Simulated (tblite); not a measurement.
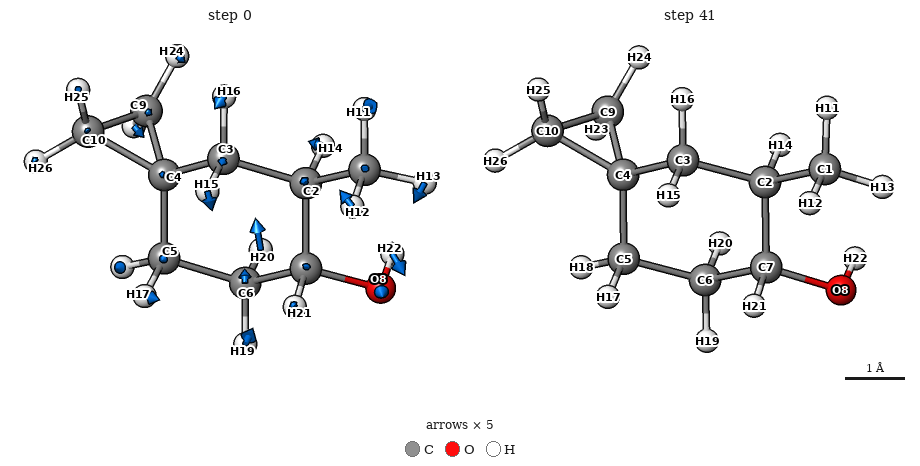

The structure of C$_{9}$H$_{16}$O before (left) and after (right) a relaxation, at one scale. The blue arrows give the displacements, magnified 5 times.

A ball-and-stick model, seen from a free direction.

Level of theory: GFN2-xTB geometry optimisation, gas phase in tblite 0.8.0. 

Question: Describe what moved and what it gained.

Answer: Over 41 geometry steps the energy falls by 8.45 kJ/mol. The atom that moves furthest after the best rigid fit is H20 (0.12 Å). Largest moves by element: H 0.12 Å, O 0.07 Å, C 0.05 Å. Among the contacts that change: C4–C9 1.525 → 1.501 Å, C1–H13 1.108 → 1.087 Å, C3–C4 1.499 → 1.513 Å, C7–O8 1.424 → 1.412 Å. Among the angles between lasting bonds that change: O8–C7–H21 107.2° → 104.4°, C6–C7–O8 108.4° → 111.1°, H11–C1–H13 106.5° → 108.8°. Cost: 0.66 s on 1 thread of AMD EPYC 7R43 64-Core Processor, with other jobs on the host.
